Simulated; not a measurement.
LuAsO₄ (12 atoms in the cell), run with an electronic-structure code.

```
crystal:
  lattice:
    - [-3.5247606366, 3.5247606366, 3.1448378908]
    - [3.5247606366, -3.5247606366, 3.1448378908]
    - [3.5247606366, 3.5247606366, -3.1448378908]
  atoms:
    - { symbol: As, position: [0.5, 0.5, 0.0] }
    - { symbol: As, position: [0.25, 0.75, 0.5] }
    - { symbol: Lu, position: [0.75, 0.25, 0.5] }
    - { symbol: Lu, position: [0.0, 0.0, 0.0] }
    - { symbol: O, position: [0.1384754581, 0.3206963743, 0.8177790838] }
    - { symbol: O, position: [0.6115245419, 0.9293036257, 0.6822209162] }
    - { symbol: O, position: [0.2470827095, 0.9293036257, 0.3177790838] }
    - { symbol: O, position: [0.5029172905, 0.3206963743, 0.1822209162] }
    - { symbol: O, position: [0.6793036257, 0.8615245419, 0.1822209162] }
    - { symbol: O, position: [0.0706963743, 0.7529172905, 0.6822209162] }
    - { symbol: O, position: [0.0706963743, 0.3884754581, 0.3177790838] }
    - { symbol: O, position: [0.6793036257, 0.4970827095, 0.8177790838] }
basis:
  ecutwfc: 420
  ecutrho_ratio: 4
kpoints:
  mp_grid: { grid: [6, 6, 6] }
hamiltonian:
  xc: pbe
scf:
  occupations: { method: gaussian, width: 0.05 }
  mixing: { algorithm: broyden, beta: 1.0, ndim: 1, preconditioner: none }
  max_iter: 100
output:
  forces: true
  stress: true
```

Run as:
```bash
dft run input.yaml --threads 4 --pin off --max-ram 8192MiB --backend cpu --events-out ev --progress --plain --runs-dir out
```

How does the iteration go?

It converged, after 35 iterations. Up to iteration 31 density mixing fails to converge: the residual stalls around 2 × 10⁻⁶ from about step 10 on. After iteration 31 the program gave up density mixing and went on by direct minimisation of the free energy, which closed the SCF. The input holds an odd setting (mixing far too strong). The SCF closed; whether the result suffers can't be told from this run alone.

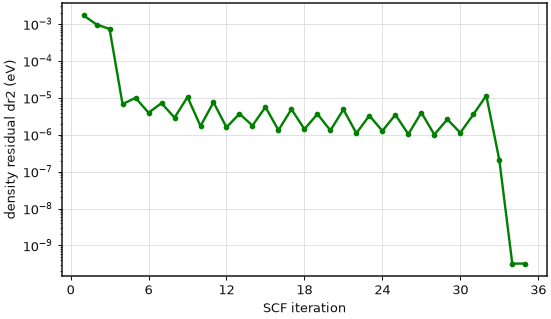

SCF iterations of a calculation: density residual dr2. The starting density is a sum of atomic densities corrected by a trained network.

The run behind this (12 atoms in its input) took 27 s of wall time on 4 threads of Intel Xeon Gold 6455B (Sapphire Rapids), with a peak memory of 1.4 GiB. The host was shared, so the time is rough. The program was a development build.
